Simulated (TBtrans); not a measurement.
# Transmission: alkanediamine-4 between two carbon chains

The transmission of alkanediamine-4 between two carbon chains, at zero bias (PBE in SIESTA and TBtrans, DZP basis). The scale is logarithmic. Both spins are treated alike.

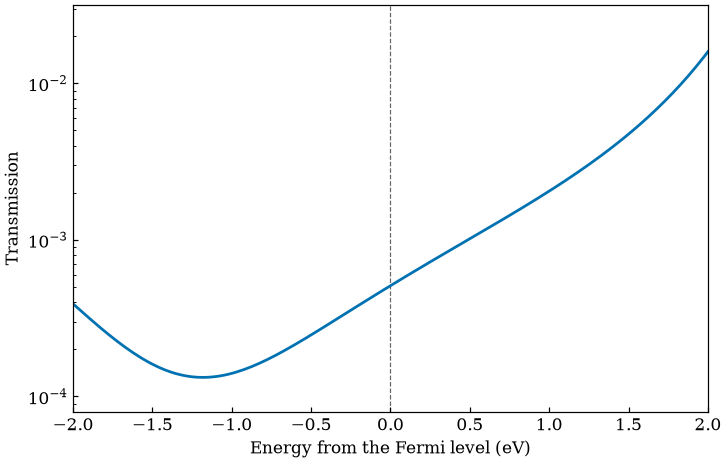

At the Fermi level the lead offers two channels for each spin, of which 0.000510 gets through. That makes a conductance of 0.000510 G₀ (G₀ = 2e²/h). Over the window the transmission spans 2.1 powers of ten, from 0.00013 at −1.2 eV to 0.016 at 2.0 eV. Semilocal functionals put molecular levels too close to the Fermi level, which as a rule makes such conductances too large.

Unless a measurement is named, the values are calculated.

Cost of the run (TBtrans, transmission, PBE, H6C10N, 34 atoms, k-mesh 1×1×2, basis DZP, transverse mesh 1×1): 3.3 s of wall time on 4 MPI ranks of Arm Neoverse V1, shared host. The earlier runs whose files it reads are not counted.
